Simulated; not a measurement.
# WS2: a closer look at a trial structure, part 2 of 3

The task, for WS2: get the carriers' masses and see how the gap depends on the level of theory.

DFT PBE, scalar-relativistic, plane waves, PAW. Earlier steps stand in the parts before.

## Step 4: Level of theory: r2SCAN

File input.yaml:

```yaml
crystal:
  lattice:
    - [3.1878253564, 0.0, 0.0]
    - [-1.5939126782, 2.7607377414, 0.0]
    - [0.0, 0.0, 14.7051441675]
  atoms:
    - { symbol: W, position: [0.3333333333, 0.6666666667, 0.2489827228] }
    - { symbol: W, position: [0.6666666667, 0.3333333333, 0.7510172772] }
    - { symbol: S, position: [0.3333333333, 0.6666666667, 0.6441849963] }
    - { symbol: S, position: [0.6666666667, 0.3333333333, 0.1421632863] }
    - { symbol: S, position: [0.3333333333, 0.6666666667, 0.8578367137] }
    - { symbol: S, position: [0.6666666667, 0.3333333333, 0.3558150037] }
basis:
  ecutwfc: 500
kpoints:
  mp_grid: { grid: [12, 12, 2] }
  band_path:
    path:
      - [[0.0, 0.0, 0.0], [0.5, 0.0, 0.0], [0.33333333, 0.33333333, 0.0], [0.0, 0.0, 0.0], [0.0, 0.0, 0.5], [0.5, 0.0, 0.5], [0.33333333, 0.33333333, 0.5], [0.0, 0.0, 0.5]]
      - [[0.5, 0.0, 0.5], [0.5, 0.0, 0.0]]
      - [[0.33333333, 0.33333333, 0.5], [0.33333333, 0.33333333, 0.0]]
    npoints: 14
hamiltonian:
  xc: r2scan
scf:
  occupations: { method: gaussian, width: 0.02 }
  n_extra_bands: 15
output:
  forces: true
  stress: true
  eigenvalues: true
  populations: true
  dos: { projected: true, de: 0.02, nscf_kmesh: { grid: [18, 18, 3] } }
  bader: true
  write_density: true
  write_potential: true
  elf: true
  volumetric_format: npy
```

Run with:

```sh
$ dft run input.yaml --threads 1 --pin off --max-ram 2560MiB --backend cpu --events-out ev --progress --plain --runs-dir out
```

Output:

```text
Warning: RAYON_NUM_THREADS=1 ignored (pool sized by the plan → 1); use --threads N
scf.n_extra_bands = 15 over 26 filled bands (N_el = 52.0): the run solves 41 bands
Engine: dft, x86_64-unknown-linux-gnu
Pseudopotentials: kind: paw
Pseudopotential: W, paw, valence charge 14, recommended cutoff 500 eV (meta_gga), W.paw
Pseudopotential: S, paw, valence charge 6, recommended cutoff 500 eV (meta_gga), S.paw
Functional definition: r2SCAN
  parameter k0 = 0.174
  parameter k1 = 0.065
  parameter a1 = 4.9479
  exchange = r2scan_x(k0 = k0, k1 = k1, a1 = a1)
  correlation = r2scan_c
Crystal: 6 atoms, lattice volume = 129.416 Å³
Basis set: ecut = 500 eV, 3287 PW (Γ), exchange–correlation on 96×96×432 points (64 copies of the dense FFT grid, shifted against one another)
Bands: 41, of which v1, the nominal top of the filled ones, is band 26 counted from 1 (25 counted from 0)
Symmetry: 12 space group operations
Space group: P-3m1 (ITA 164), of the structure as read, at distance tolerance 5.1e-5 Å
k-points: 38 of 288
Non-local potential: W, projectors of the file, l = 0: 3, l = 1: 2, l = 2: 2, l = 3: 1
Non-local potential: S, projectors of the file, l = 0: 2, l = 1: 2, l = 2: 2
PAW form: soft (Blöchl's): semilocal exchange-correlation on the pseudo side does not see the compensation charge
PAW frozen core: W, regenerated for the run's functional (the file was generated under x = pbe(κ = 0.804, μ = 0.2195149727645171), c = pbe(β = 0.06672455060314922))
PAW frozen core: S, regenerated for the run's functional (the file was generated under x = pbe(κ = 0.804, μ = 0.2195149727645171), c = pbe(β = 0.06672455060314922))
PAW one-centre angular grid: W, 590 points (default); XC on 160 Gauss nodes
PAW one-centre angular grid: S, 302 points (default); XC on 160 Gauss nodes
Initial density: superposition of atomic densities (neutral atoms: chi_scale 0, normalization atom), corrected by the library's trained network
Initial wavefunctions: pseudopotential atomic-orbital guess
Functional: x = r2scan, c = r2scan; τ floored in thin density (d = 2e-4 eV/Å³)
SCF iter   1: F=—  HF=-24423.124018 eV  |F-HF|=—  |Δ(HF+E_count)|=         —  Δρ=7.47e-3  dr2=7.21e-2  dr2_τ=1.64e-1  ethr=1.77e-3  ⟨swp⟩=7.9  Hψ=8115  notcnv=0  defer=58
preconditioner: auto → Resta (q_TF=auto, 2.344 Å⁻¹)  ε∞=3.9  [insulator: Δε(μ)=1.675 eV  Ē_g=11.434 eV  σ=0.020 eV  W_gap=1.00  n_scr=28 (ndim 8)  ℏωp=19.6 eV  f_vac=0.178  D(μ)=0.00/eV (n_scr^D=0)  ε∞_Penn≈3.9]
SCF iter   2: F=—  HF=-24423.251746 eV  |F-HF|=—  |Δ(HF+E_count)|=   1.28e-1  Δρ=4.41e-3  dr2=2.04e-2  dr2_τ=3.81e-3  ethr=1.39e-4  ⟨swp⟩=3.0  Hψ=2938  notcnv=0  defer=282
SCF iter   3: F=—  HF=-24423.254118 eV  |F-HF|=—  |Δ(HF+E_count)|=   2.37e-3  Δρ=2.80e-3  dr2=3.45e-3  dr2_τ=4.35e-4  ethr=3.92e-5  ⟨swp⟩=2.3  Hψ=1811  notcnv=0  defer=282
SCF iter   4: F=—  HF=-24423.259210 eV  |F-HF|=—  |Δ(HF+E_count)|=   5.09e-3  Δρ=2.56e-4  dr2=7.49e-5  dr2_τ=1.02e-5  ethr=6.63e-6  ⟨swp⟩=2.0  Hψ=2476  notcnv=0  defer=282
SCF iter   5: F=—  HF=-24423.259225 eV  |F-HF|=—  |Δ(HF+E_count)|=   1.44e-5  Δρ=5.45e-5  dr2=1.11e-5  dr2_τ=8.52e-7  ethr=1.44e-7  ⟨swp⟩=3.1  Hψ=2622  notcnv=0  defer=282
SCF iter   6: F=—  HF=-24423.259227 eV  |F-HF|=—  |Δ(HF+E_count)|=   1.91e-6  Δρ=3.37e-5  dr2=1.04e-5  dr2_τ=2.08e-7  ethr=2.14e-8  ⟨swp⟩=2.1  Hψ=1689  notcnv=0  defer=282
SCF iter   7: F=—  HF=-24423.259226 eV  |F-HF|=—  |Δ(HF+E_count)|=   6.23e-7  Δρ=1.09e-5  dr2=1.71e-7  dr2_τ=5.69e-9  ethr=2.00e-8  ⟨swp⟩=1.9  Hψ=1429  notcnv=0  defer=282
SCF iter   8: F=-24423.259226 eV  HF=-24423.259226 eV  |F-HF|=2.33e-10  |Δ(HF+E_count)|=   1.57e-7  Δρ=2.06e-6  dr2=1.60e-8  dr2_τ=4.13e-10  ethr=1.92e-10  ⟨swp⟩=18.8  Hψ=12961  notcnv=0
SCF 1 converged in 8 iterations: F = -24423.259226 eV  dr2 = 1.60e-8
NSCF: frozen V_eff on 129 k-points
NSCF: frozen V_eff on 101 k-points
SCF converged after 8 iterations
Free energy (F): -24423.259226 eV
Harris-Foulkes:  -24423.259226 eV  (|F-HF|=2.33e-10)
Internal energy: -24423.259226 eV  (E = F + TS)
E sigma→0 (E₀):  -24423.259226 eV
Fermi energy:    9.001931 eV
--- Per-component energies (eV) ---
  E_band       = -567.349045
  E_kinetic    = 1330.235043
  E_local      = -5282.939487  (includes V_loc(G=0)·N_el)
  E_nonlocal   = 115.299632
  E_hartree    = 2205.373315
  E_xc         = -865.375608
  E_vxc        = -898.488146  (∫ρ·V_xc dr)
  E_paw        = -19624.213128  (= ΣΔE_a)
  E_vpaw       = -286.995531  (= ΣTr[D̂ρ^β])
  E_aug_tail   = -0.000091  (compensation charges beyond the density's cutoff)
  E_vtau       = 44.789658  (kinetic-family band-sum trace: ∫τ·v_τ [+ j·A + Jᵃ·Aᵃ] dr)
  E_ewald      = -2300.023937
  E_core_change = -1.614965  (= ΣΔE_core)
  E_smearing   = -0.000000  (= −TS)
  E_closure    = 0.000000  (closes the sum)
  Σ components = -24423.259226   (vs F -24423.259226, Δ=0.00e0)
--- Forces (eV/Å), atoms counted from 1 ---
  atom   1  W     -0.00000000     0.00000000     0.00327423
  atom   2  W      0.00000000    -0.00000000    -0.00327423
  atom   3  S      0.00000000     0.00000000     0.26436237
  atom   4  S      0.00000000     0.00000000     0.25985626
  atom   5  S      0.00000000    -0.00000000    -0.25985626
  atom   6  S      0.00000000    -0.00000000    -0.26436237
  max |Σ_I F_I| component: 5.55e-17 eV/Å
--- Stress (GPa, compression-positive) ---
       -1.312442       0.000000       0.000000
       -0.000000      -1.312442      -0.000000
        0.000000      -0.000000      -2.514934
  P = ⅓ Tr σ = -1.7133 GPa (-17.133 kbar)
--- Band table (eV; the first three rows and the last of 38) ---
  k-point 0: bands = ["-67.9753", "-67.9753", "-31.5985", "-31.5984", "-31.4470", "-31.4470", "-31.4470", "-31.4470", "-7.4951", "-7.4759", "-5.8129", "-5.7718", "1.2770", "1.4632", "4.9440", "4.9440", "4.9448", "4.9448", "5.4020", "6.0328", "6.2064", "6.2064", "6.2094", "6.2094", "7.6937", "8.1488", "10.9972", "10.9972", "10.9983", "10.9983", "11.1145", "11.1145", "11.1282", "11.1282", "13.5197", "13.8289", "15.1989", "15.3735", "17.2600", "17.3500", "18.9177"]
  k-point 1: bands = ["-67.9753", "-67.9753", "-31.5985", "-31.5985", "-31.4470", "-31.4470", "-31.4470", "-31.4470", "-7.4862", "-7.4850", "-5.7936", "-5.7910", "1.3626", "1.3714", "4.9444", "4.9444", "4.9445", "4.9445", "5.6787", "5.7006", "6.2077", "6.2077", "6.2080", "6.2080", "7.9462", "7.9598", "10.9977", "10.9977", "10.9977", "10.9977", "11.1209", "11.1209", "11.1219", "11.1219", "13.6691", "13.6733", "15.2294", "15.3157", "17.2992", "17.3028", "18.9438"]
  k-point 2: bands = ["-67.9741", "-67.9741", "-31.5941", "-31.5941", "-31.4708", "-31.4708", "-31.4525", "-31.4525", "-7.3775", "-7.3582", "-5.7692", "-5.7296", "1.4179", "1.6042", "4.6429", "4.6445", "5.0573", "5.0585", "5.0971", "5.4580", "6.0233", "6.0268", "6.3208", "6.5587", "7.6646", "8.0403", "10.8011", "10.9019", "10.9267", "10.9371", "11.0087", "11.0253", "11.2115", "11.2170", "14.0035", "14.3585", "15.4241", "15.5068", "17.7166", "17.8276", "18.3709"]
  k-point 37: bands = ["-67.9548", "-67.9548", "-31.7055", "-31.7055", "-31.6720", "-31.6720", "-31.5247", "-31.5247", "-4.9942", "-4.9942", "-4.8716", "-4.8716", "1.9959", "1.9969", "2.3904", "2.3904", "3.2999", "3.3014", "3.8788", "3.8788", "4.5491", "4.5491", "5.4274", "5.4274", "7.9255", "7.9269", "9.8555", "9.8555", "11.4719", "11.4829", "12.1632", "12.1632", "13.7232", "13.7232", "15.0301", "15.0301", "15.2904", "15.3096", "17.5434", "17.5434", "19.6413"]
--- Löwdin populations: 6 sites ---
  site symbol       q [e]
     0      W     13.4880
     1      W     13.4880
     2      S      6.1360
     3      S      6.1360
     4      S      6.1360
     5      S      6.1360
  spilling = 0.009233 (of n_electrons = 52.000000)
--- Bader charges: 6 sites ---
  site symbol  charge [e]  shift [e]
     0      W      1.4607     0.0044
     1      W      1.4607     0.0044
     2      S     -0.7303     0.0022
     3      S     -0.7304     0.0022
     4      S     -0.7304     0.0022
     5      S     -0.7303     0.0022
  estimated error of the sums over rays = 7.7e-4 e
```

Run time: 4.2 min. Hardware: 1 thread of Intel Xeon at 2.50GHz (Skylake/Cascade Lake), shared host; peak memory 0.89 GiB.

Per atom:

| atom | Löwdin electrons | Bader charge (e) | Bader volume (Å³) |
| --- | --- | --- | --- |
| W1 | 13.49 | +1.46 | 12.9 |
| W2 | 13.49 | +1.46 | 12.9 |
| S3 | 6.14 | -0.73 | 24.7 |
| S4 | 6.14 | -0.73 | 24.9 |
| S5 | 6.14 | -0.73 | 24.9 |
| S6 | 6.14 | -0.73 | 24.7 |

The Löwdin counts miss 0.48 of the 52 electrons, which the atomic orbitals do not span, so they are no charges.

From bands.tsv, the levels nearest the gap at the path's corners, in eV from the valence-band top:

| point | band 23 | band 24 | band 25 | band 26 | band 27 | band 28 | band 29 | band 30 |
| --- | --- | --- | --- | --- | --- | --- | --- | --- |
| Γ | -1.94 | -1.94 | -0.46 | 0.00 | 2.85 | 2.85 | 2.85 | 2.85 |
| M | -1.61 | -1.60 | -1.18 | -1.17 | 2.77 | 2.77 | 3.18 | 3.25 |
| K | -2.72 | -2.72 | -0.24 | -0.21 | 1.71 | 1.71 | 3.20 | 3.47 |
| Γ | -1.94 | -1.94 | -0.46 | 0.00 | 2.85 | 2.85 | 2.85 | 2.85 |
| A | -1.94 | -1.94 | -0.20 | -0.19 | 2.85 | 2.85 | 2.85 | 2.85 |
| L | -1.61 | -1.61 | -1.18 | -1.18 | 2.77 | 2.77 | 3.21 | 3.22 |
| H | -2.72 | -2.72 | -0.22 | -0.22 | 1.71 | 1.71 | 3.32 | 3.33 |
| A | -1.94 | -1.94 | -0.20 | -0.19 | 2.85 | 2.85 | 2.85 | 2.85 |
| L | -1.61 | -1.61 | -1.18 | -1.18 | 2.77 | 2.77 | 3.21 | 3.22 |
| M | -1.61 | -1.60 | -1.18 | -1.17 | 2.77 | 2.77 | 3.18 | 3.25 |
| H | -2.72 | -2.72 | -0.22 | -0.22 | 1.71 | 1.71 | 3.32 | 3.33 |
| K | -2.72 | -2.72 | -0.24 | -0.21 | 1.71 | 1.71 | 3.20 | 3.47 |

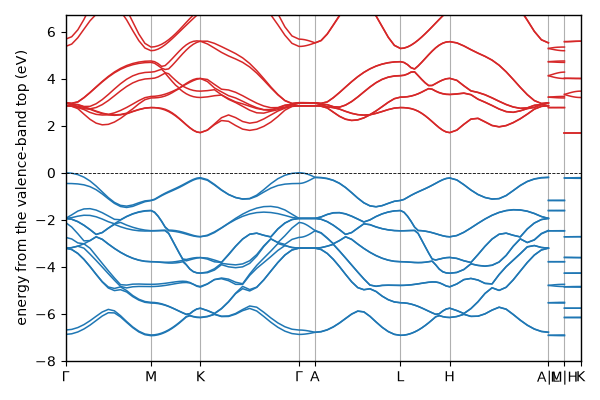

Bands along the path; filled bands blue, empty bands red. Deeper bands lie below the window drawn.

Counts of states by energy window (eV from the valence-band top), total and by projection:

| from | to | total | W 5d | S 3p |
| --- | --- | --- | --- | --- |
| -6 | -5 | 3.20 | 0.96 | 2.03 |
| -5 | -4 | 4.87 | 1.28 | 2.94 |
| -4 | -3 | 5.21 | 1.70 | 3.32 |
| -3 | -2 | 5.66 | 1.36 | 4.03 |
| -2 | -1 | 3.88 | 1.41 | 2.27 |
| -1 | 0 | 2.12 | 1.44 | 0.57 |
| 0 | 1 | 0.00 | 0.00 | 0.00 |
| 1 | 2 | 0.38 | 0.24 | 0.11 |
| 2 | 3 | 6.86 | 4.23 | 2.20 |
| 3 | 4 | 4.98 | 2.92 | 1.49 |
| 4 | 5 | 3.09 | 1.46 | 1.29 |
| 5 | 6 | 1.36 | 0.39 | 0.29 |
| 6 | 7 | 1.77 | 0.07 | 0.24 |

A further 27 or so states lie below the table's range.

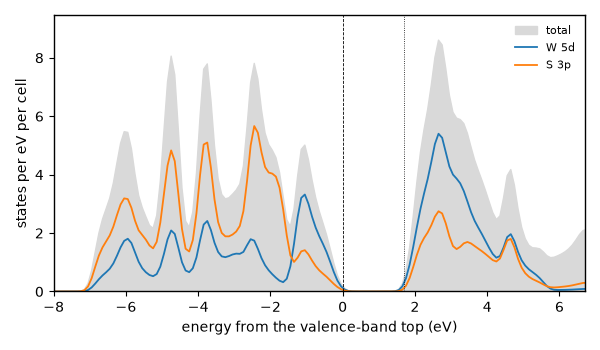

Total and projected density of states, smoothed over about 0.40 eV. The dotted line marks the lowest empty level found on the path.

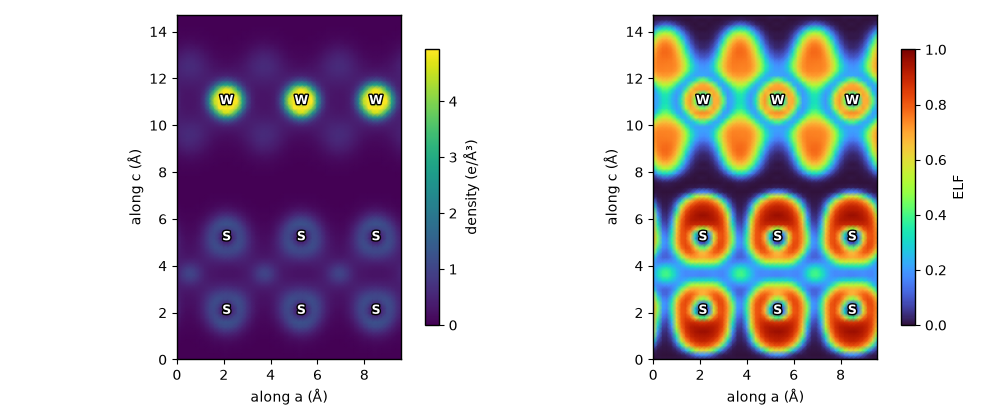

Density (left) and ELF (right) in a lattice plane of the grid's cell (edges 3.19 and 14.71 Å, at 0.333 of the third edge), which holds W and S. Only atoms in the plane are labelled. Both are smooth fields of the valence electrons: close to the nuclei they are not physical.

Maxima of ELF outside the ion cores: 0.96 beside S, off the lines to its neighbours, 0.9 Å from S; 0.87 on the S–W line, 0.8 Å from S; 0.55 between the atoms, 1.8 Å from W.

## Step 5: Seeking the band edges over the whole zone (r2SCAN)

File input.yaml:

```yaml
crystal:
  lattice:
    - [3.1878253564, 0.0, 0.0]
    - [-1.5939126782, 2.7607377414, 0.0]
    - [0.0, 0.0, 14.7051441675]
  atoms:
    - { symbol: W, position: [0.3333333333, 0.6666666667, 0.2489827228] }
    - { symbol: W, position: [0.6666666667, 0.3333333333, 0.7510172772] }
    - { symbol: S, position: [0.3333333333, 0.6666666667, 0.6441849963] }
    - { symbol: S, position: [0.6666666667, 0.3333333333, 0.1421632863] }
    - { symbol: S, position: [0.3333333333, 0.6666666667, 0.8578367137] }
    - { symbol: S, position: [0.6666666667, 0.3333333333, 0.3558150037] }
basis:
  ecutwfc: 500
kpoints:
  mp_grid: { grid: [12, 12, 2] }
  band_path: { path: [VBM, CBM], npoints: 2 }
hamiltonian:
  xc: r2scan
scf:
  occupations: { method: gaussian, width: 0.02 }
output:
  forces: false
  stress: false
  eigenvalues: true
checkpoint:
  read: start.run
  write: ck
  compress: false
  write_wavefunctions: false
  write_every: 100000
```

Run with:

```sh
$ dft run input.yaml --threads 1 --pin off --max-ram 2560MiB --backend cpu --events-out ev --progress --plain --runs-dir out
```

Output, shortened:

```text
[...]
SCF converged after 3 iterations
Free energy (F): -24423.259226 eV
[...]
E sigma→0 (E₀):  -24423.259226 eV
Fermi energy:    9.001909 eV
[...]
--- Band table (eV; the first three rows and the last of 38) ---
[...]
```

Wall time 96 s (1 thread of Intel Xeon at 2.50GHz (Skylake/Cascade Lake), shared host); peak memory 0.64 GiB.

[end of part 2 of 3]
